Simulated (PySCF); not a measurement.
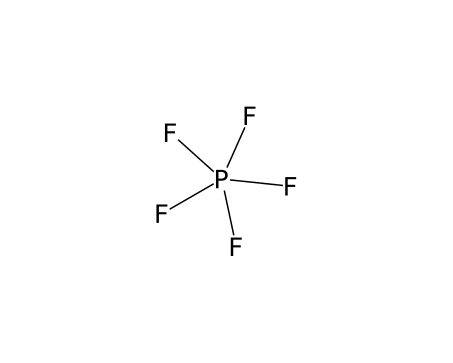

Structural formula above. The geometry was computed by an optimisation with PBE0-D3(BJ)/def2-SVP. No frequency run is at hand to confirm it as a minimum.

Describe the 3D structure.

Formula PF₅. SMILES: `FP(F)(F)(F)F`. It has no ring. This geometry has D3h symmetry. Coordination: 1 P trigonal bipyramidal.

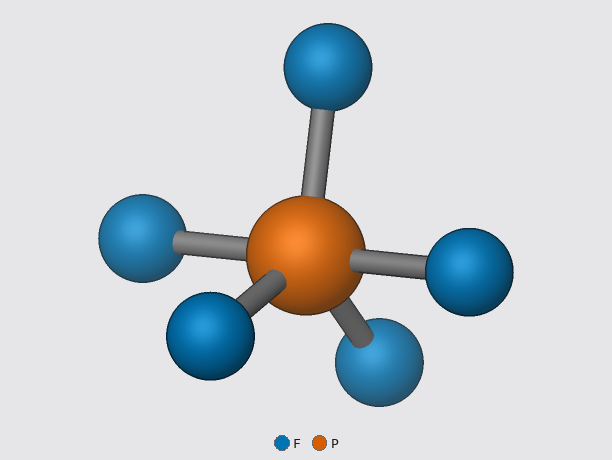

Timing: the PBE0-D3(BJ)/def2-SVP geometry optimisation behind this (6 atoms in its input) took 52 s (wall time) on one thread of Arm Neoverse N1, with a peak memory of 0.37 GiB. The host was shared with other jobs.
